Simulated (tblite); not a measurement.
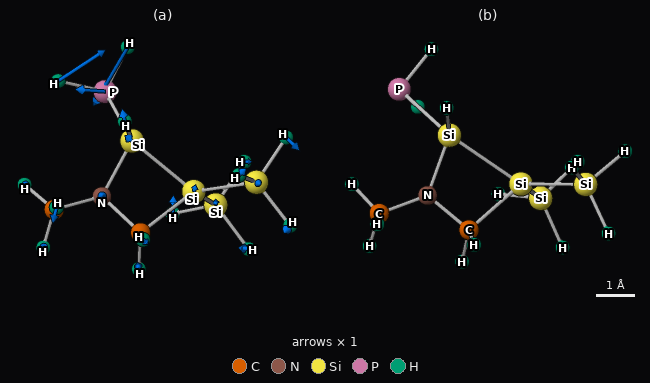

The structure of C2H14NPSi4 before (left) and after (right) a relaxation, at one scale. The blue arrows give the displacements, at their true length.

A ball-and-stick model, seen from a free direction.

Computed with GFN2-xTB geometry optimisation, gas phase (tblite). 

**Describe what moved and what it gained.**

Over 209 geometry steps the energy falls by 0.964 eV. An H atom moves most after the best rigid fit: 2.22 Å. By element the largest moves are H 2.22 Å, P 0.94 Å, N 0.34 Å, Si 0.31 Å, C 0.13 Å. Near-neighbour distances that change, for instance: Si–Si 2.173 → 2.371 Å, Si–Si 2.202 → 2.334 Å, Si–Si 2.216 → 2.342 Å, P–Si 2.179 → 2.246 Å. Bond angles that change, for instance: P–Si–H 114.1° → 102.1°, Si–Si–P 121.7° → 132.5°, C–N–C 109.3° → 118.2°. Groups turn about P–Si by about 115°. The run took 3.1 s on 1 thread of Arm Neoverse V1, with other jobs on the host.
